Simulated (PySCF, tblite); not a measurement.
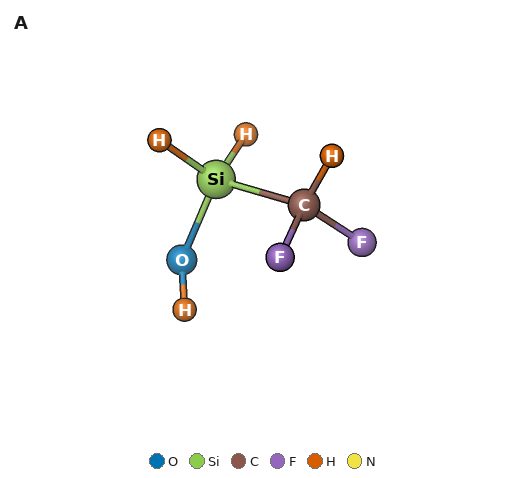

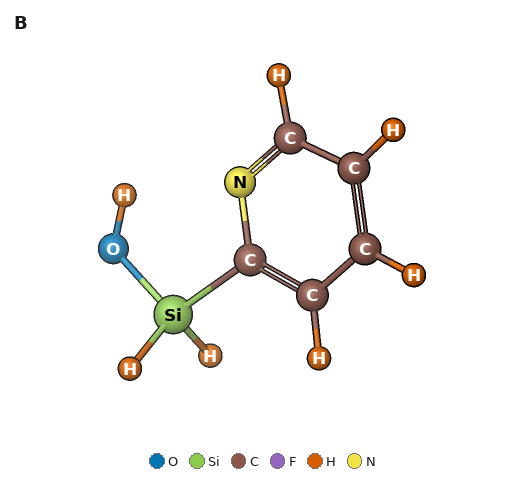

Two related species, optimised with GFN2-xTB; properties computed with PySCF 2.14.0. Both: charge 0, singlet.

Question. Identify both.

Answer. A is CH4F2OSi (O[SiH2]C(F)F), B is C5H7NOSi (O[SiH2]c1ccccn1).

Compare them. With PBE0/pcSseg-1: dipole moment (D), HOMO–LUMO gap (eV), HOMO energy (Kohn–Sham orbital) (eV), shielding of Si (ppm), Hirshfeld charge of Si (e), IAO charge of Si (e). With GFN2-xTB: mean Si–C length (Å), mean Si–H length (Å), mean Si–O length (Å).

```tsv
quantity	A	B
dipole moment (D)	1.34	3.62
HOMO–LUMO gap (eV)	8.60	6.44
HOMO energy (Kohn–Sham orbital) (eV)	−8.39	−7.55
shielding of Si (ppm)	380.9	387.9
Hirshfeld charge of Si (e)	0.41	0.39
IAO charge of Si (e)	1.03	1.03
mean Si–C length (Å)	1.941	1.895
mean Si–H length (Å)	1.456	1.463
mean Si–O length (Å)	1.611	1.620
```

Each is one conformer, and GFN2-xTB frequency runs at these geometries show minima.

The geometry is semi-empirical. Around Si such bond lengths and angles can be off by a tenth of an ångström or more and by several degrees, and values that hang on the shape move with them.

Wall time of the runs with 9 to 15 atoms in the input: PBE0/pcSseg-1 NMR shielding in PySCF (2 runs), 14 to 56 s each. They ran on one thread of Arm Neoverse N1. The hosts were shared, so the times are rough.
